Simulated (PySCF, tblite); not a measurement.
# CN−: protonation

What do calculations give for the protonation of CN− (`[C-]#N`)?

Computed with tblite 0.8.0 and PySCF 2.14.0 and routines of our own; the level stands in each step. Atoms count from 0.

### 1 The starting structure

2 atoms, charge -1, multiplicity 1; geometry from: start built from the parent or by distance geometry.

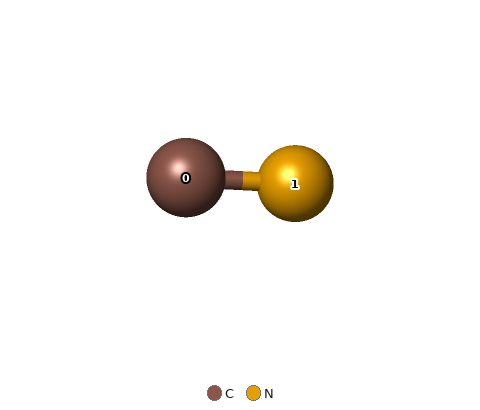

The starting geometry (carbon brown, nitrogen amber).

### 2 Optimising the geometry with GFN2-xTB

Job settings and geometry (Å):

```
{"job": {"kind": "relax", "xc": "GFN2-xTB", "basis": "xTB"}, "charge": -1, "multiplicity": 1}
C      0.589800    -0.006100    -0.005300
N     -0.584300     0.008700    -0.023000
```

The run is started by

```sh
OMP_NUM_THREADS=1 python redox_run.py task.json out
```

One launch serves the whole session: the jobs run in the order shown.

The program printed:

```text
step      E/eV     max force
  0    -139.11366    2.798
  1    -139.01987    4.473
  2    -139.14746    0.485
  3    -139.14862    0.101
  4    -139.14867    0.002
```

Step by step: (the energy doesn't fall at every step)

```
step  energy from step 0 (eV)  largest force (eV/Å)
   0                   0.0000                2.7975
   1                   0.0938                4.4729
   2                  -0.0338                0.4851
   3                  -0.0350                0.1010
   4                  -0.0350                0.0020
```

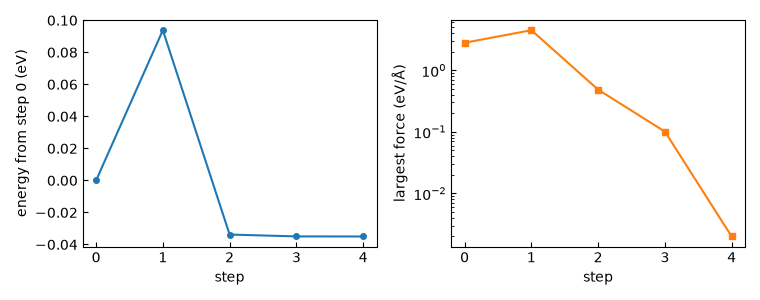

Energy and force, step by step.

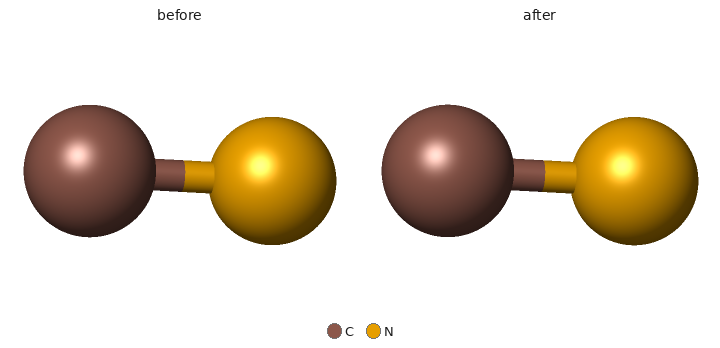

The geometry before (left) and after (right).

The bond:

```
 bond  before (Å)  after (Å)  change (Å)
C0–N1       1.174      1.200      +0.026
```

The final coordinates are the input of the step that follows.

### 3 Infrared spectrum with GFN2-xTB

Job settings and geometry (Å):

```
{"job": {"kind": "ir", "xc": "GFN2-xTB", "basis": "xTB"}, "charge": -1, "multiplicity": 1}
C      0.602717    -0.006280    -0.005087
N     -0.597203     0.008816    -0.023210
```

The program printed:

```text
mode    cm-1     km/mol
  1    2043.8     23.67
ZPE 12.225  H(298)-E 20.902  G(298)-E -37.899 kJ/mol  S 197.22 J/(mol K)
```

Which atoms move in the most intense modes:

```
cm⁻¹  km/mol             atoms
2044    23.7  C0 54 %, N1 46 %
```

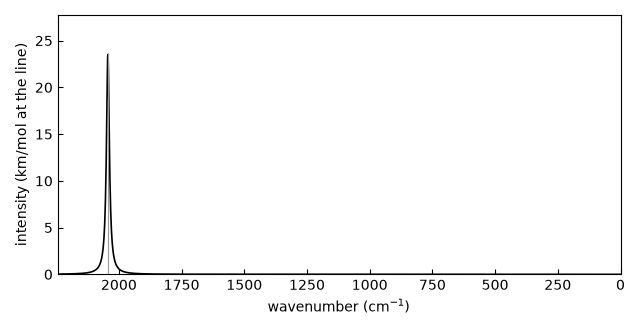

The infrared spectrum from these modes, unscaled. Lines are broadened to a width of 14 cm⁻¹ (Lorentzian).

### 4 Geometry optimisation at PBE0-D3(BJ)/ma-def2-SVP

Job settings and geometry (Å):

```
{"job": {"xc": "PBE0", "basis": "ma-def2-SVP", "d3": "d3bj", "grid": 1, "kind": "geom"}, "charge": -1, "multiplicity": 1}
C      0.602717    -0.006280    -0.005087
N     -0.597203     0.008816    -0.023210
```

The program printed:

```text
step   0  E = -92.67349160  max force = 0.043315
step   1  E = -92.67438498  max force = 0.000987
step   2  E = -92.67438580  max force = 0.000125
optimisation converged
```

It took 0.62 s on 1 thread of Arm Neoverse V2, shared host.

Along the way:

```
step  energy from step 0 (eV)  largest force component (eV/Å)
   0                   0.0000                          2.2273
   1                  -0.0243                          0.0508
   2                  -0.0243                          0.0064
```

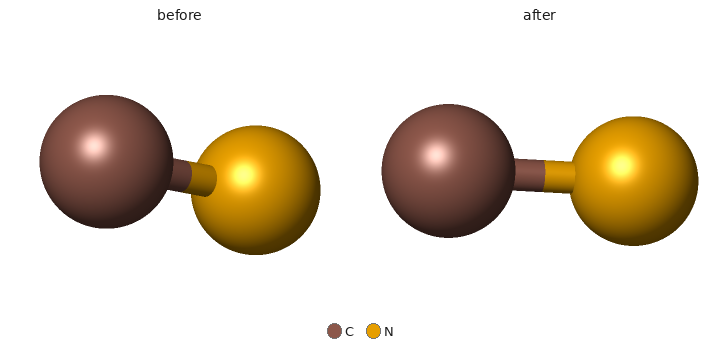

Before and after, at one scale.

The bond:

```
 bond  before (Å)  after (Å)  change (Å)
C0–N1       1.200      1.179      -0.021
```

The final coordinates are the input of the step that follows.

```
                         at the end point           value
  point group (found at 0.08 Å tolerance)           Cinfv
rotational constants (GHz, main isotopes)  56.278, 56.278
```

### 5 Harmonic vibrations (CN−): PBE0-D3(BJ)/ma-def2-SVP

Job settings and geometry (Å):

```
{"job": {"xc": "PBE0", "basis": "ma-def2-SVP", "d3": "d3bj", "grid": 2, "kind": "hessian"}, "charge": -1, "multiplicity": 1}
C      0.520507    -0.182877     0.199006
N     -0.514988     0.185413    -0.227300
```

The program printed:

```text
coarse grid: 2152 points
cycle   1  E = -92.6131644963  dE = -5.866e-03  |g| = 3.772e-01  |ddm| = 1.734e+00
cycle   2  E = -92.5516510744  dE =  6.151e-02  |g| = 6.559e-01  |ddm| = 1.167e+00
cycle   3  E = -92.6581728564  dE = -1.065e-01  |g| = 1.400e-01  |ddm| = 6.309e-01
cycle   4  E = -92.6632980968  dE = -5.125e-03  |g| = 1.428e-02  |ddm| = 1.972e-01
cycle   5  E = -92.6633473756  dE = -4.928e-05  |g| = 1.643e-03  |ddm| = 2.373e-02
cycle   6  E = -92.6633480972  dE = -7.216e-07  |g| = 2.103e-04  |ddm| = 3.676e-03
final grid: 22200 points
cycle   7  E = -92.6743910854  dE = -1.668e-06  |g| = 2.398e-03  |ddm| = 9.092e-03
cycle   8  E = -92.6743900295  dE =  1.056e-06  |g| = 3.325e-03  |ddm| = 6.642e-03
cycle   9  E = -92.6743925506  dE = -2.521e-06  |g| = 1.063e-03  |ddm| = 2.824e-03
cycle  10  E = -92.6743928298  dE = -2.792e-07  |g| = 1.959e-05  |ddm| = 1.162e-03
cycle  11  E = -92.6743928299  dE = -1.103e-10  |g| = 3.176e-06  |ddm| = 4.721e-05
cycle  12  E = -92.6743928299  dE = -5.002e-12  |g| = 3.461e-07  |ddm| = 1.457e-05
converged SCF energy = -92.6743928299

mode    cm-1
  1    2173.7
ZPE 13.002  H(298)-E 21.679  G(298)-E -37.033 kJ/mol  S 196.92 J/(mol K)
```

Wall time 1.4 s (1 thread of Arm Neoverse V2, shared host).

Zero-point energy 13.00 kJ/mol (xTB gave 12.22).

### 6 Single point (CN−): M06-2X/ma-def2-TZVP

Geometry: PBE0-D3(BJ)/ma-def2-SVP.

Job settings and geometry (Å):

```
{"job": {"kind": "sp", "xc": "M06-2X", "basis": "ma-def2-TZVP", "grid": 3}, "charge": -1, "multiplicity": 1}
C      0.520507    -0.182877     0.199006
N     -0.514988     0.185413    -0.227300
```

The program printed:

```text
coarse grid: 10304 points
cycle   1  E = -92.8127185207  dE = -2.988e-02  |g| = 3.801e-01  |ddm| = 1.251e+00
cycle   2  E = -92.7933725741  dE =  1.935e-02  |g| = 5.469e-01  |ddm| = 6.907e-01
cycle   3  E = -92.8582154072  dE = -6.484e-02  |g| = 8.640e-02  |ddm| = 3.480e-01
cycle   4  E = -92.8599510702  dE = -1.736e-03  |g| = 2.527e-02  |ddm| = 7.959e-02
cycle   5  E = -92.8601032460  dE = -1.522e-04  |g| = 1.503e-03  |ddm| = 3.289e-02
cycle   6  E = -92.8601044859  dE = -1.240e-06  |g| = 3.752e-04  |ddm| = 3.516e-03
final grid: 28024 points
cycle   7  E = -92.8602792758  dE = -1.686e-06  |g| = 7.296e-04  |ddm| = 5.029e-03
cycle   8  E = -92.8602791519  dE =  1.239e-07  |g| = 1.145e-03  |ddm| = 9.810e-04
cycle   9  E = -92.8602794213  dE = -2.695e-07  |g| = 1.024e-04  |ddm| = 6.215e-04
cycle  10  E = -92.8602794253  dE = -3.952e-09  |g| = 3.379e-05  |ddm| = 1.713e-04
converged SCF energy = -92.8602794253
```

Run time: 0.72 s. Hardware: 1 thread of Arm Neoverse V2, shared host.

### 7 Optimising the geometry at PBE0-D3(BJ)/ma-def2-SVP

This step treats CHN, `C#N`.

Job settings and geometry (Å):

```
{"job": {"xc": "PBE0", "basis": "ma-def2-SVP", "d3": "d3bj", "grid": 1, "kind": "geom"}, "charge": 0, "multiplicity": 1}
C      0.519662    -0.178923     0.179435
N     -0.481178     0.176254    -0.228493
H      1.450783    -0.509407     0.559038
```

The program printed:

```text
step   0  E = -93.24024284  max force = 0.037142
step   1  E = -93.24121212  max force = 0.002142
step   2  E = -93.24121545  max force = 0.000250
optimisation converged
```

It took 0.62 s on 1 thread of Arm Neoverse V2, shared host.

The steps of the relaxation:

```
step  energy from step 0 (eV)  largest force component (eV/Å)
   0                   0.0000                          1.9099
   1                  -0.0264                          0.1101
   2                  -0.0265                          0.0129
```

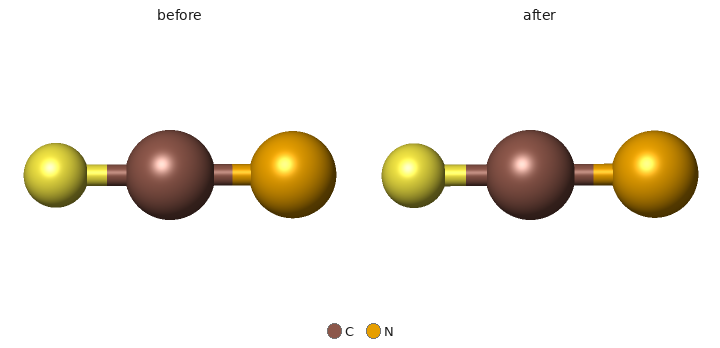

Before and after, at one scale.

Distances of close pairs at the start and the end, largest changes first:

```
 bond  before (Å)  after (Å)  change (Å)
C0–H2       1.058      1.080      +0.021
C0–N1       1.138      1.154      +0.016
```

The end geometry stands in the next job.

```
                         at the end point           value
  point group (found at 0.08 Å tolerance)           Cinfv
rotational constants (GHz, main isotopes)  44.290, 44.290
                        dipole moment (D)            3.08
```

### 8 Harmonic vibrations (CHN, C#N): PBE0-D3(BJ)/ma-def2-SVP

Job settings and geometry (Å):

```
{"job": {"xc": "PBE0", "basis": "ma-def2-SVP", "d3": "d3bj", "grid": 2, "kind": "hessian"}, "charge": 0, "multiplicity": 1}
C      0.518356    -0.178326     0.178432
N     -0.498430     0.181339    -0.231491
H      1.469774    -0.515053     0.562602
```

The program printed:

```text
coarse grid: 2768 points
cycle   1  E = -93.1984545127  dE =  1.043e-01  |g| = 3.393e-01  |ddm| = 1.915e+00
cycle   2  E = -93.0710630191  dE =  1.274e-01  |g| = 8.241e-01  |ddm| = 9.751e-01
cycle   3  E = -93.2300914441  dE = -1.590e-01  |g| = 3.229e-02  |ddm| = 6.088e-01
cycle   4  E = -93.2303542627  dE = -2.628e-04  |g| = 1.259e-02  |ddm| = 4.202e-02
cycle   5  E = -93.2303945356  dE = -4.027e-05  |g| = 8.170e-04  |ddm| = 1.361e-02
cycle   6  E = -93.2303947287  dE = -1.931e-07  |g| = 1.788e-04  |ddm| = 9.686e-04
final grid: 27576 points
cycle   7  E = -93.2412173028  dE = -4.580e-06  |g| = 2.333e-03  |ddm| = 8.429e-03
cycle   8  E = -93.2412166181  dE =  6.847e-07  |g| = 3.057e-03  |ddm| = 4.688e-03
cycle   9  E = -93.2412184497  dE = -1.832e-06  |g| = 1.290e-03  |ddm| = 2.849e-03
cycle  10  E = -93.2412188275  dE = -3.778e-07  |g| = 2.404e-05  |ddm| = 9.408e-04
cycle  11  E = -93.2412188276  dE = -1.148e-10  |g| = 6.277e-06  |ddm| = 4.134e-05
cycle  12  E = -93.2412188276  dE = -8.868e-12  |g| = 6.409e-07  |ddm| = 7.800e-06
converged SCF energy = -93.2412188276

mode    cm-1
  1     759.7
  2     759.7
  3    2238.6
  4    3468.5
ZPE 43.224  H(298)-E 52.378  G(298)-E -7.674 kJ/mol  S 201.42 J/(mol K)
```

Wall time 2.5 s (1 thread of Arm Neoverse V2, shared host); peak memory 0.42 GiB.

Zero-point energy 43.22 kJ/mol (xTB gave 42.68).

### 9 Single point (CHN, C#N): M06-2X/ma-def2-TZVP

Geometry: PBE0-D3(BJ)/ma-def2-SVP.

Job settings and geometry (Å):

```
{"job": {"kind": "sp", "xc": "M06-2X", "basis": "ma-def2-TZVP", "grid": 3}, "charge": 0, "multiplicity": 1}
C      0.518356    -0.178326     0.178432
N     -0.498430     0.181339    -0.231491
H      1.469774    -0.515053     0.562602
```

The program printed:

```text
coarse grid: 12776 points
cycle   1  E = -93.3839712486  dE =  1.179e-01  |g| = 3.756e-01  |ddm| = 1.413e+00
cycle   2  E = -93.3162446591  dE =  6.773e-02  |g| = 7.079e-01  |ddm| = 6.700e-01
cycle   3  E = -93.4237137009  dE = -1.075e-01  |g| = 2.727e-02  |ddm| = 3.717e-01
cycle   4  E = -93.4239301119  dE = -2.164e-04  |g| = 6.110e-03  |ddm| = 4.333e-02
cycle   5  E = -93.4239405306  dE = -1.042e-05  |g| = 2.220e-03  |ddm| = 8.047e-03
cycle   6  E = -93.4239417190  dE = -1.188e-06  |g| = 5.091e-04  |ddm| = 2.311e-03
final grid: 37832 points
cycle   7  E = -93.4241205792  dE = -1.851e-06  |g| = 1.210e-03  |ddm| = 8.215e-03
cycle   8  E = -93.4241199505  dE =  6.286e-07  |g| = 2.156e-03  |ddm| = 1.584e-03
cycle   9  E = -93.4241209028  dE = -9.522e-07  |g| = 4.917e-05  |ddm| = 1.061e-03
cycle  10  E = -93.4241209039  dE = -1.145e-09  |g| = 8.616e-06  |ddm| = 7.891e-05
converged SCF energy = -93.4241209039
```

Wall time 0.98 s (1 thread of Arm Neoverse V2, shared host); peak memory 0.42 GiB.

### 10 Relaxing the molecule at PBE0-D3(BJ)/ma-def2-SVP

This step treats CHN, `[C-]#[NH+]`.

Job settings and geometry (Å):

```
{"job": {"xc": "PBE0", "basis": "ma-def2-SVP", "d3": "d3bj", "grid": 1, "kind": "geom"}, "charge": 0, "multiplicity": 1}
C      0.468124    -0.327413     0.320943
N     -0.182238     0.341388    -0.365856
H     -0.742307     0.917318    -0.957287
```

The program printed:

```text
step   0  E = -93.21988184  max force = 0.018730
step   1  E = -93.22032056  max force = 0.000247
step   2  E = -93.22032061  max force = 0.000046
optimisation converged
```

It took 0.6 s on 1 thread of Arm Neoverse V2, shared host; peak memory 0.42 GiB.

The steps of the relaxation:

```
step  energy from step 0 (eV)  largest force component (eV/Å)
   0                   0.0000                          0.9631
   1                  -0.0119                          0.0127
   2                  -0.0119                          0.0024
```

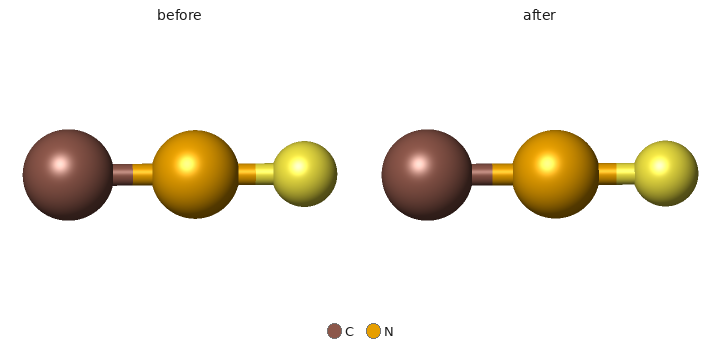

The geometry before (left) and after (right).

Close pairs (by a distance rule), those that changed most:

```
 bond  before (Å)  after (Å)  change (Å)
C0–N1       1.158      1.172      +0.014
N1–H2       0.998      1.004      +0.007
```

The final coordinates are the input of the step that follows.

```
                         at the end point           value
  point group (found at 0.08 Å tolerance)           Cinfv
rotational constants (GHz, main isotopes)  45.151, 45.151
                        dipole moment (D)            3.12
```

### 11 Harmonic vibrations (CHN, [C-]#[NH+]): PBE0-D3(BJ)/ma-def2-SVP

Job settings and geometry (Å):

```
{"job": {"xc": "PBE0", "basis": "ma-def2-SVP", "d3": "d3bj", "grid": 2, "kind": "hessian"}, "charge": 0, "multiplicity": 1}
C      0.476354    -0.334540     0.326721
N     -0.183457     0.342103    -0.366430
H     -0.748649     0.921876    -0.960512
```

The program printed:

```text
coarse grid: 2768 points
cycle   1  E = -93.2021285340  dE =  1.191e-01  |g| = 1.776e-01  |ddm| = 1.910e+00
cycle   2  E = -93.2063830866  dE = -4.255e-03  |g| = 1.159e-01  |ddm| = 3.275e-01
cycle   3  E = -93.2097117353  dE = -3.329e-03  |g| = 3.899e-02  |ddm| = 1.523e-01
cycle   4  E = -93.2099584414  dE = -2.467e-04  |g| = 2.376e-02  |ddm| = 4.496e-02
cycle   5  E = -93.2100809823  dE = -1.225e-04  |g| = 7.308e-04  |ddm| = 1.479e-02
cycle   6  E = -93.2100811542  dE = -1.719e-07  |g| = 8.454e-05  |ddm| = 1.415e-03
final grid: 27576 points
cycle   7  E = -93.2203280524  dE = -5.483e-06  |g| = 2.465e-03  |ddm| = 9.265e-03
cycle   8  E = -93.2203286483  dE = -5.959e-07  |g| = 2.094e-03  |ddm| = 5.149e-03
cycle   9  E = -93.2203297610  dE = -1.113e-06  |g| = 2.636e-04  |ddm| = 2.081e-03
cycle  10  E = -93.2203297740  dE = -1.297e-08  |g| = 1.302e-04  |ddm| = 2.960e-04
cycle  11  E = -93.2203297777  dE = -3.698e-09  |g| = 5.353e-06  |ddm| = 7.951e-05
cycle  12  E = -93.2203297777  dE = -6.509e-12  |g| = 5.437e-07  |ddm| = 7.895e-06
converged SCF energy = -93.2203297777

mode    cm-1
  1     568.6
  2     568.6
  3    2143.0
  4    3834.9
ZPE 42.558  H(298)-E 52.170  G(298)-E -8.495 kJ/mol  S 203.47 J/(mol K)
```

Wall time 2.6 s (1 thread of Arm Neoverse V2, shared host); peak memory 0.42 GiB.

Zero-point energy 42.56 kJ/mol (xTB gave 41.36).

### 12 Single point (CHN, [C-]#[NH+]): M06-2X/ma-def2-TZVP

Geometry: PBE0-D3(BJ)/ma-def2-SVP.

Job settings and geometry (Å):

```
{"job": {"kind": "sp", "xc": "M06-2X", "basis": "ma-def2-TZVP", "grid": 3}, "charge": 0, "multiplicity": 1}
C      0.476354    -0.334540     0.326721
N     -0.183457     0.342103    -0.366430
H     -0.748649     0.921876    -0.960512
```

The program printed:

```text
coarse grid: 12776 points
cycle   1  E = -93.3957141898  dE =  1.279e-01  |g| = 1.799e-01  |ddm| = 1.320e+00
cycle   2  E = -93.4023552115  dE = -6.641e-03  |g| = 6.524e-02  |ddm| = 2.085e-01
cycle   3  E = -93.4032132417  dE = -8.580e-04  |g| = 2.069e-02  |ddm| = 5.350e-02
cycle   4  E = -93.4032956517  dE = -8.241e-05  |g| = 5.727e-03  |ddm| = 1.644e-02
cycle   5  E = -93.4032994170  dE = -3.765e-06  |g| = 4.067e-03  |ddm| = 4.337e-03
cycle   6  E = -93.4033030088  dE = -3.592e-06  |g| = 1.952e-04  |ddm| = 2.749e-03
final grid: 37832 points
cycle   7  E = -93.4035481192  dE = -1.560e-06  |g| = 5.412e-04  |ddm| = 6.298e-03
cycle   8  E = -93.4035480910  dE =  2.821e-08  |g| = 7.160e-04  |ddm| = 7.104e-04
cycle   9  E = -93.4035481941  dE = -1.032e-07  |g| = 8.355e-05  |ddm| = 3.661e-04
cycle  10  E = -93.4035481962  dE = -2.093e-09  |g| = 1.329e-05  |ddm| = 9.808e-05
converged SCF energy = -93.4035481962
```

It took 0.98 s on 1 thread of Arm Neoverse V2, shared host; peak memory 0.42 GiB.

### 13 Protonation: M06-2X/ma-def2-TZVP

This step combines the energies above: geometries from PBE0-D3(BJ)/ma-def2-SVP, zero-point and thermal terms from PBE0-D3(BJ)/ma-def2-SVP.

Job settings and geometry (Å):

```
{"job": {"kind": "pa", "geom": {"xc": "PBE0", "basis": "ma-def2-SVP", "d3": "d3bj", "grid": 1}, "hess": 1, "level": {"xc": "M06-2X", "basis": "ma-def2-TZVP", "grid": 3}}, "charge": -1, "multiplicity": 1}
C      0.520507    -0.182877     0.199006
N     -0.514988     0.185413    -0.227300
```

Output (the driver's rows laid out field by field):

```text
protonation site by site, M06-2X/ma-def2-TZVP // PBE0-D3(BJ)/ma-def2-SVP

row 1
  formula                 CHN
  charge                  0
  multiplicity            1
  smiles                  C#N
  kept                    yes
  pieces                  1
  point_group             Cinfv
  atom                    0
  element                 C
  electronic              1480.37
  enthalpy                1455.86
  free_energy             1424.72
  share_gas               1.0

row 2
  formula                 CHN
  charge                  0
  multiplicity            1
  smiles                  [C-]#[NH+]
  kept                    yes
  pieces                  1
  point_group             Cinfv
  atom                    1
  element                 N
  electronic              1426.35
  enthalpy                1402.06
  free_energy             1371.53
  share_gas               4.803e-10
```

Wall time 12 s (1 thread of Arm Neoverse V2, shared host); peak memory 0.42 GiB.

Energy given off on adding a proton (kJ/mol, gas phase, 298 K for the thermal columns):

```
site     product  electronic  enthalpy  free energy
  C0         C#N      1480.4    1455.9       1424.7
  N1  [C-]#[NH+]      1426.3    1402.1       1371.5
```

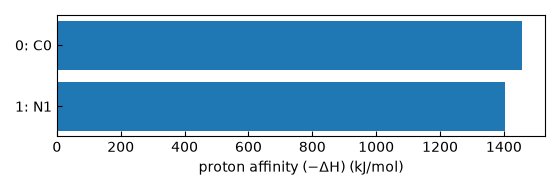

Energy given off on adding a proton, as enthalpies.

### 14 Single point (CN−): wavefunction

Geometry: PBE0-D3(BJ)/ma-def2-SVP.

Job settings and geometry (Å):

```
{"job": {"kind": "sp", "xc": "CCSD(T)", "basis": "aug-cc-pVTZ", "grid": 2}, "charge": -1, "multiplicity": 1}
C      0.520507    -0.182877     0.199006
N     -0.514988     0.185413    -0.227300
```

Method: wavefunction single point, frozen core, gas phase.

The program printed:

```text
final grid: 22200 points
cycle   1  E = -92.3017218541  dE = -9.811e-02  |g| = 3.448e-01  |ddm| = 2.616e+00
cycle   2  E = -92.3248405893  dE = -2.312e-02  |g| = 2.845e-01  |ddm| = 7.042e-01
cycle   3  E = -92.3410407595  dE = -1.620e-02  |g| = 3.847e-02  |ddm| = 3.076e-01
cycle   4  E = -92.3415905181  dE = -5.498e-04  |g| = 1.290e-02  |ddm| = 9.918e-02
cycle   5  E = -92.3416433884  dE = -5.287e-05  |g| = 2.352e-03  |ddm| = 2.506e-02
cycle   6  E = -92.3416476008  dE = -4.212e-06  |g| = 7.548e-04  |ddm| = 7.972e-03
cycle   7  E = -92.3416480466  dE = -4.458e-07  |g| = 1.765e-04  |ddm| = 2.776e-03
cycle   8  E = -92.3416480631  dE = -1.653e-08  |g| = 1.948e-05  |ddm| = 5.170e-04
cycle   9  E = -92.3416480633  dE = -1.682e-10  |g| = 3.934e-06  |ddm| = 7.901e-05
converged SCF energy = -92.3416480633
E(HF, exact integrals) = -92.3417044798
E(MP2) = -92.6928284093
E(CCSD) = -92.6928953194
E(CCSD(T)) = -92.7130328420
T1 diagnostic = 0.0177
```

Run time: 8.3 s. Hardware: 1 thread of Arm Neoverse V2, shared host; peak memory 0.55 GiB.

### 15 Single point (CHN, C#N): wavefunction

Geometry: PBE0-D3(BJ)/ma-def2-SVP.

Job settings and geometry (Å):

```
{"job": {"kind": "sp", "xc": "CCSD(T)", "basis": "aug-cc-pVTZ", "grid": 2}, "charge": 0, "multiplicity": 1}
C      0.518356    -0.178326     0.178432
N     -0.498430     0.181339    -0.231491
H      1.469774    -0.515053     0.562602
```

With the program's defaults for keys left out, this is: wavefunction single point, frozen core, gas phase.

The program printed:

```text
final grid: 27576 points
cycle   1  E = -92.8521295056  dE =  9.715e-02  |g| = 4.249e-01  |ddm| = 3.257e+00
cycle   2  E = -92.8775356823  dE = -2.541e-02  |g| = 3.877e-01  |ddm| = 9.259e-01
cycle   3  E = -92.9077365298  dE = -3.020e-02  |g| = 4.231e-02  |ddm| = 4.212e-01
cycle   4  E = -92.9085565364  dE = -8.200e-04  |g| = 1.419e-02  |ddm| = 9.644e-02
cycle   5  E = -92.9086456725  dE = -8.914e-05  |g| = 3.775e-03  |ddm| = 3.414e-02
cycle   6  E = -92.9086532316  dE = -7.559e-06  |g| = 1.281e-03  |ddm| = 1.017e-02
cycle   7  E = -92.9086537080  dE = -4.764e-07  |g| = 1.305e-04  |ddm| = 2.742e-03
cycle   8  E = -92.9086537131  dE = -5.129e-09  |g| = 1.201e-05  |ddm| = 2.871e-04
converged SCF energy = -92.9086537131
E(HF, exact integrals) = -92.9086931612
E(MP2) = -93.2592246558
E(CCSD) = -93.2624629396
E(CCSD(T)) = -93.2809651633
T1 diagnostic = 0.0143
```

Run time: 21 s. Hardware: 1 thread of Arm Neoverse V2, shared host; peak memory 1.2 GiB.

(Part 1 of 2 ends here.)
